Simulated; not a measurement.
**Simulated STM of Fe(110)-(rectangular two-atom cell)-Na surface alloy**

Wanted: filled- and empty-state images of Fe(110)-(rectangular two-atom cell)-Na surface alloy.

Method: plane-wave DFT, LDA, built-in PAW, in the first sound run; inputs show where later runs differ.

## Step 1: Set-up

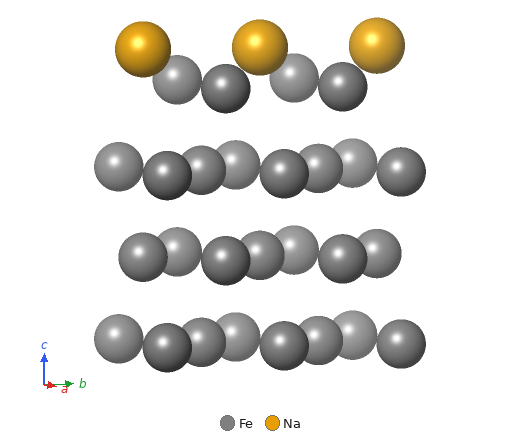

The cell as given, from the side, with the c axis up (iron grey, sodium orange). 1×2×1 cells are drawn. Some periodic images of atoms are drawn too.

The cell holds 8 atoms: 7 Fe and 1 Na. Its edges and angles: a = 4.059 Å, b = 2.870 Å, c = 23.932 Å, α = 90.0°, β = 90.0°, γ = 90.0°. Vacuum lies along c.

## Step 2: Relaxing the slab

The structure is relaxed first, because levels and dipoles at a surface follow the positions of the outer atoms.

Input file input.yaml:

```yaml
crystal:
  lattice:
    - [4.058792924, 0.0, 0.0]
    - [0.0, 2.87, 0.0]
    - [0.0, 0.0, 23.932189386]
  atoms:
    - { symbol: Fe, position: [0.0, 0.0, 0.3551701795], spin: 2.5 }
    - { symbol: Fe, position: [0.5, 0.5, 0.3551701795], spin: 2.5 }
    - { symbol: Fe, position: [0.0, 0.5, 0.4399679566], spin: 2.5 }
    - { symbol: Fe, position: [0.5, 0.0, 0.4399679566], spin: 2.5 }
    - { symbol: Fe, position: [0.0, 0.0, 0.5247657338], spin: 2.5 }
    - { symbol: Fe, position: [0.5, 0.5, 0.5247657338], spin: 2.5 }
    - { symbol: Fe, position: [0.0, 0.5, 0.6095635109], spin: 2.5 }
    - { symbol: Na, position: [0.5, 0.0, 0.6448298205] }
magnetization:
  spin_polarized: true
kpoints:
  mp_grid: { grid: [7, 10, 1] }
hamiltonian:
  xc: lda
scf:
  occupations: { method: fermi_dirac, width: 0.1 }
  convergence: { dr2_threshold: 1.0e-08 }
efield:
  axis: 3
  dipole_correction: true
  ramp_position: 0.97
  ramp_width: 0.06
relax:
  f_tol: 0.015
  max_steps: 90
  constraints: [{ sites: [0, 1, 2, 3] }]
output:
  write_potential: true
  write_density: true
  volumetric_format: npy
```

Run with:

```
$ dft run input.yaml --threads 4 --pin off --max-ram 12288MiB --backend cpu --events-out ev --progress --plain --runs-dir out
```

Numbers of over 12 decimals in the logs are rounded to 6 here.

Output:

```text
Engine: dft, aarch64-unknown-linux-gnu
Pseudopotentials: kind: paw
Pseudopotential: Fe, paw, valence charge 16, recommended cutoff 420 eV (normal), Fe.paw
Pseudopotential: Na, paw, valence charge 9, recommended cutoff 420 eV (normal), Na.paw
Functional definition: SPW92
  exchange = slater_x
  correlation = pw_c
Crystal: 8 atoms, lattice volume = 278.780 Å³
Basis set: ecut = 420 eV, 5463 PW (Γ)
Bands: 84, of which v1, the nominal top of the filled ones, is band 61 counted from 1 (60 counted from 0)
Symmetry: 4 space group operations
k-points: 24 of 70
Non-local potential: Fe, projectors of the file, l = 0: 3, l = 1: 2, l = 2: 3, l = 3: 1
Non-local potential: Na, projectors of the file, l = 0: 3, l = 1: 2, l = 2: 1
PAW form: soft (Blöchl's): semilocal exchange-correlation on the pseudo side does not see the compensation charge
PAW frozen core: Fe, regenerated for the run's functional, and the local potential with it (the file was generated under x = pbe(κ = 0.804, μ = 0.219515), c = pbe(β = 0.066725))
PAW frozen core: Na, regenerated for the run's functional, and the local potential with it (the file was generated under x = pbe(κ = 0.804, μ = 0.219515), c = pbe(β = 0.066725))
PAW one-centre angular grid: Fe, 590 points (default); XC on 64 Gauss nodes
PAW one-centre angular grid: Na, 110 points (default); XC on 64 Gauss nodes
Initial density: superposition of atomic densities (neutral atoms: chi_scale 0, normalization atom)
Starting moments: Σ|m| = 17.5 μB on 7 of 8 sites
Initial wavefunctions: pseudopotential atomic-orbital guess
Functional: x = slater, c = lda
SCF iter   1: F=—  HF=-32399.414079 eV  |F-HF|=—  |Δ(HF+E_count)|=         —  Δρ=3.83e-2 (↑2.01e-2 ↓3.83e-2)  dr2=1.92e1  dr2_m=8.31e-1  M=17.045 μB ∫|m|=17.187 μB  β_m=1.00  ethr=3.10e-3  p=-0.000 e·Å  D=-1.42e-6 V/Å  ΔV_dip=0.00 eV  dr2_dipole=4.29e-1  V_vac-E_F(+/−)=7.77/7.77 eV  ⟨swp⟩=10.6  Hψ=20432  notcnv=0  defer=88
Mixer restart at iter 1: flushing history
efield: sawtooth ramp at fractional position 0.9700 (set: `efield.ramp_position`, or a place that a band, a saddle search or an elastic batch's reference lends), width 0.0600; the density the first Hamiltonian is built on has a dipole p = -0.000 e·Å; the dipole correction subtracts the counter field D = -1.42e-6 V/Å, which shifts the + side's vacuum level by +0.00 eV against the − side's; the planar-averaged density in the ramp window peaks in size at 5.3e-6 e/Å³
preconditioner: auto → LDOS  [metal: Δε(μ)=0.004 eV  Ē_g=8.263 eV  σ=0.100 eV  W_gap=0.01  n_scr=58 (ndim 8)  ℏωp=17.7 eV  f_vac=0.574  D(μ)=10.92/eV (n_scr^D=76)]
spin=Collinear: LDOS preconditioning applied to the charge; magnetization (m = ρ↑ − ρ↓) channel mixes plain (no charge-response kernel on spin).
SCF iter   2: F=—  HF=-32396.810932 eV  |F-HF|=—  |Δ(HF+E_count)|=    2.60e0  Δρ=1.14e-2 (↑1.14e-2 ↓8.51e-3)  dr2=2.56e0  dr2_m=1.37e-1  M=17.253 μB ∫|m|=17.575 μB  β_m=0.34  ethr=3.10e-3  p=0.057 e·Å  D=3.72e-2 V/Å  ΔV_dip=-0.89 eV  dr2_dipole=2.53e-2  V_vac-E_F(+/−)=5.84/6.73 eV  ⟨swp⟩=2.7  Hψ=6970  notcnv=0  defer=258
density mixer auto → msr1: a metal under ldos (density of states about μ 2.85 of a free-electron gas's, 58 screened modes)
SCF iter   3: F=—  HF=-32398.612478 eV  |F-HF|=—  |Δ(HF+E_count)|=    1.80e0  Δρ=6.30e-3 (↑6.30e-3 ↓4.74e-3)  dr2=3.76e-1  dr2_m=4.41e-2  M=17.194 μB ∫|m|=17.575 μB  β_m=0.45  ethr=2.12e-3  p=0.085 e·Å  D=5.49e-2 V/Å  ΔV_dip=-1.31 eV  dr2_dipole=2.16e-3  V_vac-E_F(+/−)=4.73/6.04 eV  ⟨swp⟩=2.5  Hψ=5367  notcnv=0  defer=265
SCF iter   4: F=—  HF=-32399.963550 eV  |F-HF|=—  |Δ(HF+E_count)|=    1.35e0  Δρ=4.01e-3 (↑4.01e-3 ↓3.45e-3)  dr2=9.89e-2  dr2_m=2.55e-2  M=17.282 μB ∫|m|=17.707 μB  β_m=0.68  ethr=3.11e-4  p=0.102 e·Å  D=6.61e-2 V/Å  ΔV_dip=-1.58 eV  dr2_dipole=1.56e-2  V_vac-E_F(+/−)=3.90/5.49 eV  ⟨swp⟩=3.0  Hψ=6765  notcnv=0  defer=272
SCF iter   5: F=—  HF=-32400.360488 eV  |F-HF|=—  |Δ(HF+E_count)|=         —  Δρ=5.53e-3 (↑5.53e-3 ↓3.79e-3)  dr2=2.81e-2  dr2_m=5.01e-2  M=17.688 μB ∫|m|=18.127 μB  β_m=0.68  ethr=8.17e-5  p=0.099 e·Å  D=6.40e-2 V/Å  ΔV_dip=-1.53 eV  dr2_dipole=1.00e-3  V_vac-E_F(+/−)=3.67/5.20 eV  ⟨swp⟩=2.4  Hψ=6830  notcnv=0  defer=267
SCF iter   6: F=—  HF=-32400.364345 eV  |F-HF|=—  |Δ(HF+E_count)|=   3.86e-3  Δρ=1.81e-3 (↑1.81e-3 ↓1.30e-3)  dr2=5.04e-3  dr2_m=5.58e-3  M=17.660 μB ∫|m|=18.109 μB  β_m=0.81  ethr=2.33e-5  p=0.098 e·Å  D=6.39e-2 V/Å  ΔV_dip=-1.53 eV  dr2_dipole=7.41e-4  V_vac-E_F(+/−)=3.60/5.13 eV  ⟨swp⟩=2.3  Hψ=7025  notcnv=0  defer=256
SCF iter   7: F=—  HF=-32400.365808 eV  |F-HF|=—  |Δ(HF+E_count)|=   1.46e-3  Δρ=1.33e-3 (↑1.33e-3 ↓5.98e-4)  dr2=9.12e-3  dr2_m=8.96e-4  M=17.661 μB ∫|m|=18.116 μB  β_m=0.62  ethr=4.17e-6  p=0.096 e·Å  D=6.25e-2 V/Å  ΔV_dip=-1.50 eV  dr2_dipole=8.22e-4  V_vac-E_F(+/−)=3.60/5.09 eV  ⟨swp⟩=2.7  Hψ=8037  notcnv=0  defer=256
SCF iter   8: F=—  HF=-32400.363371 eV  |F-HF|=—  |Δ(HF+E_count)|=   2.44e-3  Δρ=2.38e-4 (↑2.38e-4 ↓1.90e-4)  dr2=1.42e-4  dr2_m=9.12e-5  M=17.657 μB ∫|m|=18.113 μB  β_m=0.70  ethr=4.17e-6  p=0.097 e·Å  D=6.27e-2 V/Å  ΔV_dip=-1.50 eV  dr2_dipole=3.34e-5  V_vac-E_F(+/−)=3.59/5.09 eV  ⟨swp⟩=2.4  Hψ=7858  notcnv=0  defer=256
SCF iter   9: F=—  HF=-32400.363413 eV  |F-HF|=—  |Δ(HF+E_count)|=   4.19e-5  Δρ=1.11e-4 (↑1.11e-4 ↓5.45e-5)  dr2=6.51e-5  dr2_m=8.71e-6  M=17.657 μB ∫|m|=18.114 μB  β_m=0.69  ethr=1.17e-7  p=0.096 e·Å  D=6.22e-2 V/Å  ΔV_dip=-1.49 eV  dr2_dipole=1.44e-6  V_vac-E_F(+/−)=3.60/5.09 eV  ⟨swp⟩=2.8  Hψ=7060  notcnv=0  defer=256
SCF iter  10: F=—  HF=-32400.363428 eV  |F-HF|=—  |Δ(HF+E_count)|=   1.53e-5  Δρ=5.10e-5 (↑5.10e-5 ↓3.41e-5)  dr2=1.43e-5  dr2_m=1.27e-6  M=17.659 μB ∫|m|=18.116 μB  β_m=0.61  ethr=5.38e-8  p=0.096 e·Å  D=6.20e-2 V/Å  ΔV_dip=-1.48 eV  dr2_dipole=1.03e-6  V_vac-E_F(+/−)=3.60/5.09 eV  ⟨swp⟩=2.0  Hψ=5573  notcnv=0  defer=256
SCF iter  11: F=—  HF=-32400.363426 eV  |F-HF|=—  |Δ(HF+E_count)|=   2.60e-6  Δρ=2.94e-5 (↑2.94e-5 ↓1.55e-5)  dr2=1.87e-6  dr2_m=8.65e-7  M=17.658 μB ∫|m|=18.115 μB  β_m=0.60  ethr=1.18e-8  p=0.096 e·Å  D=6.20e-2 V/Å  ΔV_dip=-1.48 eV  dr2_dipole=5.71e-9  V_vac-E_F(+/−)=3.60/5.09 eV  ⟨swp⟩=2.2  Hψ=5834  notcnv=0  defer=256
SCF iter  12: F=—  HF=-32400.363427 eV  |F-HF|=—  |Δ(HF+E_count)|=   1.09e-6  Δρ=7.18e-6 (↑7.18e-6 ↓5.49e-6)  dr2=7.51e-8  dr2_m=8.20e-8  M=17.658 μB ∫|m|=18.115 μB  β_m=0.77  ethr=1.55e-9  p=0.095 e·Å  D=6.20e-2 V/Å  ΔV_dip=-1.48 eV  dr2_dipole=6.94e-9  V_vac-E_F(+/−)=3.60/5.09 eV  ⟨swp⟩=3.3  Hψ=7242  notcnv=0  defer=256
[...]
density mixer auto → msr1: a metal under ldos (density of states about μ 2.65 of a free-electron gas's, 58 screened modes)
SCF iter   3: F=—  HF=-32401.268770 eV  |F-HF|=—  |Δ(HF+E_count)|=   2.40e-5  Δρ=1.36e-4 (↑1.36e-4 ↓9.38e-5)  dr2=1.01e-4  dr2_m=2.05e-5  M=16.569 μB ∫|m|=16.962 μB  β_m=0.57  ethr=2.94e-7  p=0.135 e·Å  D=8.73e-2 V/Å  ΔV_dip=-2.09 eV  dr2_dipole=2.22e-5  V_vac-E_F(+/−)=2.98/5.08 eV  ⟨swp⟩=2.0  Hψ=5265  notcnv=0  defer=248
SCF iter   4: F=—  HF=-32401.268839 eV  |F-HF|=—  |Δ(HF+E_count)|=   6.94e-5  Δρ=8.26e-5 (↑8.26e-5 ↓5.63e-5)  dr2=6.05e-5  dr2_m=8.25e-6  M=16.570 μB ∫|m|=16.962 μB  β_m=0.78  ethr=8.31e-8  p=0.134 e·Å  D=8.73e-2 V/Å  ΔV_dip=-2.09 eV  dr2_dipole=1.75e-5  V_vac-E_F(+/−)=2.99/5.07 eV  ⟨swp⟩=2.0  Hψ=5513  notcnv=0  defer=248
SCF iter   5: F=—  HF=-32401.268880 eV  |F-HF|=—  |Δ(HF+E_count)|=   4.14e-5  Δρ=8.83e-5 (↑8.83e-5 ↓4.10e-5)  dr2=4.59e-5  dr2_m=7.09e-6  M=16.570 μB ∫|m|=16.963 μB  β_m=0.75  ethr=5.00e-8  p=0.134 e·Å  D=8.71e-2 V/Å  ΔV_dip=-2.08 eV  dr2_dipole=1.50e-5  V_vac-E_F(+/−)=2.99/5.07 eV  ⟨swp⟩=2.0  Hψ=5352  notcnv=0  defer=247
SCF iter   6: F=—  HF=-32401.268879 eV  |F-HF|=—  |Δ(HF+E_count)|=   1.34e-6  Δρ=4.43e-5 (↑4.43e-5 ↓1.83e-5)  dr2=8.39e-6  dr2_m=1.36e-6  M=16.569 μB ∫|m|=16.962 μB  β_m=0.65  ethr=3.80e-8  p=0.134 e·Å  D=8.70e-2 V/Å  ΔV_dip=-2.08 eV  dr2_dipole=3.05e-7  V_vac-E_F(+/−)=2.99/5.08 eV  ⟨swp⟩=2.4  Hψ=6467  notcnv=0  defer=247
SCF iter   7: F=—  HF=-32401.268877 eV  |F-HF|=—  |Δ(HF+E_count)|=   2.28e-6  Δρ=1.44e-5 (↑1.44e-5 ↓6.14e-6)  dr2=6.34e-7  dr2_m=1.82e-7  M=16.570 μB ∫|m|=16.962 μB  β_m=0.67  ethr=6.93e-9  p=0.134 e·Å  D=8.70e-2 V/Å  ΔV_dip=-2.08 eV  dr2_dipole=1.23e-7  V_vac-E_F(+/−)=2.99/5.08 eV  ⟨swp⟩=3.0  Hψ=7499  notcnv=0  defer=247
SCF iter   8: F=—  HF=-32401.268877 eV  |F-HF|=—  |Δ(HF+E_count)|=   6.48e-8  Δρ=6.03e-6 (↑6.03e-6 ↓2.36e-6)  dr2=8.61e-8  dr2_m=2.79e-8  M=16.569 μB ∫|m|=16.962 μB  β_m=0.61  ethr=5.24e-10  p=0.134 e·Å  D=8.70e-2 V/Å  ΔV_dip=-2.08 eV  dr2_dipole=1.35e-8  V_vac-E_F(+/−)=2.99/5.08 eV  ⟨swp⟩=2.3  Hψ=6979  notcnv=0  defer=247
SCF iter   9: F=—  HF=-32401.268877 eV  |F-HF|=—  |Δ(HF+E_count)|=   5.81e-8  Δρ=2.51e-6 (↑2.51e-6 ↓1.00e-6)  dr2=2.44e-8  dr2_m=5.18e-9  M=16.569 μB ∫|m|=16.962 μB  β_m=0.55  ethr=7.11e-11  p=0.134 e·Å  D=8.70e-2 V/Å  ΔV_dip=-2.08 eV  dr2_dipole=2.71e-9  V_vac-E_F(+/−)=2.99/5.08 eV  ⟨swp⟩=2.7  Hψ=6671  notcnv=0  defer=247
SCF iter  10: F=—  HF=-32401.268877 eV  |F-HF|=—  |Δ(HF+E_count)|=   1.35e-8  Δρ=1.29e-6 (↑1.29e-6 ↓5.82e-7)  dr2=3.22e-9  dr2_m=1.75e-9  M=16.569 μB ∫|m|=16.962 μB  β_m=0.56  ethr=2.02e-11  p=0.134 e·Å  D=8.70e-2 V/Å  ΔV_dip=-2.08 eV  dr2_dipole=2.51e-12  V_vac-E_F(+/−)=2.99/5.08 eV  ⟨swp⟩=2.1  Hψ=5605  notcnv=0  defer=247
SCF iter  11: F=—  HF=-32401.268877 eV  |F-HF|=—  |Δ(HF+E_count)|=   4.62e-9  Δρ=6.32e-7 (↑6.32e-7 ↓4.18e-7)  dr2=1.27e-9  dr2_m=5.97e-10  M=16.569 μB ∫|m|=16.962 μB  β_m=0.77  ethr=2.66e-12  p=0.134 e·Å  D=8.70e-2 V/Å  ΔV_dip=-2.08 eV  dr2_dipole=6.16e-11  V_vac-E_F(+/−)=2.99/5.08 eV  ⟨swp⟩=2.3  Hψ=5974  notcnv=0  defer=247
SCF iter  12: F=-32401.268877 eV  HF=-32401.268877 eV  |F-HF|=2.43e-9  |Δ(HF+E_count)|=   2.71e-9  Δρ=6.76e-7 (↑4.66e-7 ↓6.76e-7)  dr2=2.73e-9  dr2_m=3.28e-10  M=16.569 μB ∫|m|=16.962 μB  ethr=1.05e-12  p=0.134 e·Å  D=8.70e-2 V/Å  ΔV_dip=-2.08 eV  dr2_dipole=1.05e-10  V_vac-E_F(+/−)=2.99/5.08 eV  ⟨swp⟩=5.4  Hψ=22365  notcnv=0
SCF 5 converged in 12 iterations: F = -32401.268877 eV  dr2 = 2.73e-9
relax step   5: F+E_penalty+E_count = -32401.26887689 eV  Δ(F+E_penalty+E_count) = -1.072e-3 eV  max|allowed force component| = 8.068e-3 eV/Å  Δτ_max = 0.0377 Å  (12 SCF iters, accepted)
NSCF: frozen V_eff on 24 k-points
the band table was solved once a step of the walk had ended and its energy, with any forces and stress, was formed, with the checks that follow a solve (20848 applications of the Hamiltonian). They found nothing against the state; the energy, forces and stress were not computed again (output.eigenvalues in the input reference)
WARN: The output density's exchange-correlation potential varies sharply where the density is thin. Do not read a vacuum level from v_tot or v_xc, or from such a field of the output density. On a cell that repeats whose density bears no net charge and no dipole along the vacuum's axis use v_es (v_loc + v_h of the components); under efield.dipole_correction with no amplitude use v_es + v_field, which holds any externa [...]
SCF converged after 12 iterations
Magnetization: 16.5695 μB (68.7847 up, 52.2153 down)
Absolute magnetization: 16.9632 μB (∫|ρ↑−ρ↓|, with the PAW one-centre terms)
Spin contamination: 0.2473 ħ² per cell (⟨S²⟩ above its minimum at these occupations)
Per-site moments (μB) at R_I (Å): [(2.592937, 1.025266), (2.587126, 1.025266), (2.160286, 0.948719), (2.339215, 1.025266), (1.756799, 0.908576), (2.512164, 1.024481), (2.243369, 0.908576), (-0.000288274, 1.183875)]
Free energy (F): -32401.268877 eV
Harris-Foulkes:  -32401.268877 eV  (|F-HF|=2.43e-9)
Internal energy: -32400.980220 eV  (E = F + TS)
E sigma→0 (E₀):  -32401.124549 eV
Entropy (-TS):   -0.288657 eV (-36.082 meV/atom)
Fermi energy:    3.034747 eV
Dipole field:    D = 0.087057 V/Å  (p = 0.134123 e·Å, saw-weighted, corrected)
Work function:   Φ+ = 2.9922 eV   Φ− = 5.0757 eV
Levels:          The Fermi level and band energies are counted from a zero that moves with the ramp; work functions are not
--- Per-component energies (eV) ---
  E_band       = -3413.305463
  E_kinetic    = 2574.749250
  E_local      = -226315.380055  (includes V_loc(G=0)·N_el)
  E_nonlocal   = 1689.267230
  E_hartree    = 110940.355375
  E_xc         = -851.196248
  E_vxc        = -1101.817440  (∫ρ·V_xc dr)
  E_paw        = -9394.034560  (= ΣΔE_a)
  E_vpaw       = -2147.572350  (= ΣTr[D̂ρ^β])
  E_aug_tail   = 0.005510  (compensation charges beyond the density's cutoff)
  E_efield     = 0.005838  (sawtooth field / dipole correction)
  E_vefield    = 6.739390  (∫n·V_field dr)
  E_ewald      = 88952.295800
  E_core_change = 2.951640  (= ΣΔE_core)
  E_smearing   = -0.288657  (= −TS)
  E_closure    = 0.000000  (closes the sum)
  Σ components = -32401.268877   (vs F -32401.268877, Δ=0.00e0)
--- Forces (eV/Å), atoms counted from 1 ---
  atom   1  Fe    -0.00000000     0.00000000     0.82191797
  atom   2  Fe    -0.00000000     0.00000000     0.93873977
  atom   3  Fe     0.00000000     0.00000000    -1.34207172
  atom   4  Fe     0.00000000     0.00000000    -0.42031924
  atom   5  Fe     0.00000000     0.00000000    -0.00570103
  atom   6  Fe     0.00000000     0.00000000    -0.00499527
  atom   7  Fe    -0.00000000    -0.00000000     0.00806803
  atom   8  Na    -0.00000000     0.00000000     0.00413973
  max |Σ_I F_I| component: 2.22e-4 eV/Å
--- Band table (eV; the first three rows and the last of 48) ---
  k-point 0 ↑: bands = [... 57 lower, 1.8426, 1.9778, 1.9833, 2.0097, 2.0115, 2.1026, 2.2719, 2.5480, ... 19 higher]
  k-point 1 ↑: bands = [... 57 lower, 1.8829, 1.9467, 1.9482, 1.9686, 2.0185, 2.1068, 2.3630, 2.3862, ... 19 higher]
  k-point 2 ↑: bands = [... 57 lower, 1.8157, 1.9296, 1.9585, 1.9957, 2.0420, 2.1004, 2.2975, 2.3422, ... 19 higher]
  k-point 23 ↓: bands = [... 57 lower, 4.3156, 4.4326, 4.4573, 4.5705, 4.6045, 4.7531, 4.7552, 4.7979, ... 19 higher]
--- Relaxed structure (5 steps of the walk, 5 accepted, 0 SCFs on fresh bases) ---
  F+E_penalty+E_count = -32401.26887689 eV   max|allowed force component| = 8.068e-3 eV/Å
  atoms:
    - { symbol: Fe, position: [0.0, 0.0, 0.355170] }
    - { symbol: Fe, position: [0.5, 0.500000, 0.355170] }
    - { symbol: Fe, position: [0.0, 0.500000, 0.439968] }
    - { symbol: Fe, position: [0.5, 0.0, 0.439968] }
    - { symbol: Fe, position: [3.173786713339569e-18, 0, 0.515069] }
    - { symbol: Fe, position: [0.5, 0.500000, 0.525068] }
    - { symbol: Fe, position: [8.075410628804669e-18, 0.500000, 0.584892] }
    - { symbol: Na, position: [0.5, 0, 0.647334] }
```

Elapsed: 4.5 min, on 4 threads of Arm Neoverse V1, shared host; peak memory 1.3 GiB.

The steps of the relaxation:

| step | energy less that of the first step (eV) | largest force component (eV/Å) |
| --- | --- | --- |
| 1 | 0.0000 | 2.6571 |
| 2 | -0.4634 | 2.0488 |
| 3 | -0.7868 | 0.8429 |
| 4 | -0.9044 | 0.0644 |
| 5 | -0.9054 | 0.0081 |

The run keeps the 4 symmetry operations that it works with, so distortions that break them were not tested.

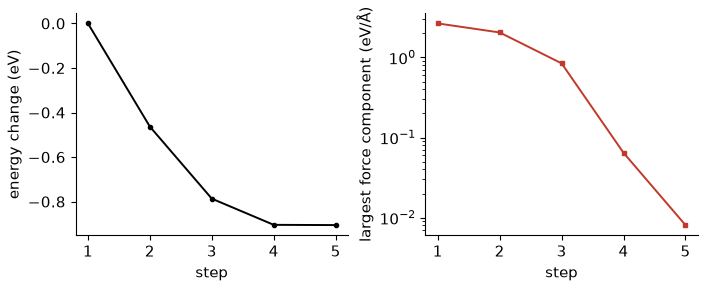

Energy and largest force along the relaxation.

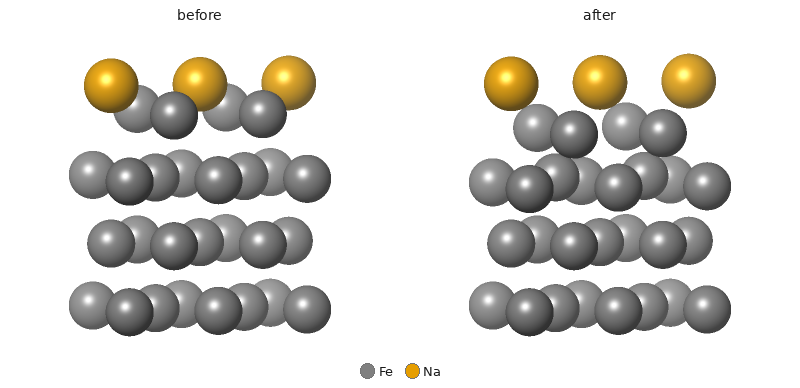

The structure before and after the relaxation, drawn at the same scale.

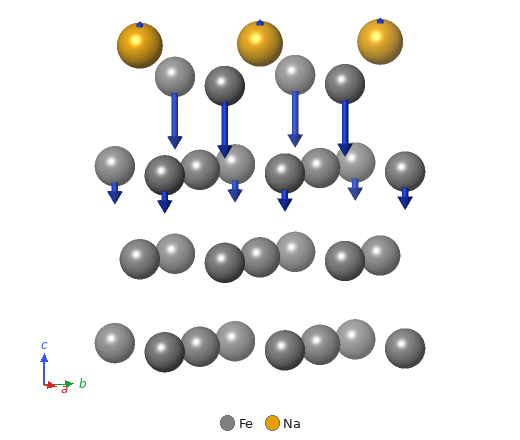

Displacements in the relaxation, exaggerated; the longest in the cell stands for 0.59 Å. 1×2×1 cells are drawn. Some periodic images of atoms are drawn too.

The atoms that moved most (Å):

| atom | dx | dy | dz | length |
| --- | --- | --- | --- | --- |
| Fe7 | 0.000 | 0.000 | -0.590 | 0.590 |
| Fe5 | 0.000 | 0.000 | -0.232 | 0.232 |
| Na8 | 0.000 | 0.000 | 0.060 | 0.060 |
| Fe6 | 0.000 | 0.000 | 0.007 | 0.007 |

Final coordinates:

```cif
data_structure
_symmetry_space_group_name_H-M 'P 1'
_symmetry_Int_Tables_number 1
_cell_length_a 4.0588
_cell_length_b 2.8700
_cell_length_c 23.9322
_cell_angle_alpha 90.000
_cell_angle_beta 90.000
_cell_angle_gamma 90.000
_cell_volume 278.78
loop_
_atom_site_label
_atom_site_type_symbol
_atom_site_fract_x
_atom_site_fract_y
_atom_site_fract_z
_atom_site_occupancy
Fe1 Fe 0.00000 0.00000 0.35517 1
Fe2 Fe 0.50000 0.50000 0.35517 1
Fe3 Fe 0.00000 0.50000 0.43997 1
Fe4 Fe 0.50000 0.00000 0.43997 1
Fe5 Fe 0.00000 0.00000 0.51507 1
Fe6 Fe 0.50000 0.50000 0.52507 1
Fe7 Fe 0.00000 0.50000 0.58489 1
Na8 Na 0.50000 0.00000 0.64733 1
```

Numbers from this step:

- energy at zero smearing: -32401.1245 eV
- total moment: 16.57 μB
- site moments: 2.593, 2.587, 2.160, 2.339, 1.757, 2.512, 2.243, -2.88e-4 μB
- work function, upper face: 2.992 eV
- work function, lower face: 5.076 eV
- dipole along the normal: 0.1341 e·Å
- step between the vacuum levels: -2.083 eV

(Part 1 of 4 ends here.)

[Logs are printed without paths, hosts, clocks, repeated set-up lines and the standing remarks that a program may print on its own settings, such as how far it seeks lower states.]

[Hosts, paths, dates, database ids (printed as entryN), source tags and the programs' standing remarks are cut or masked in the printed files.]
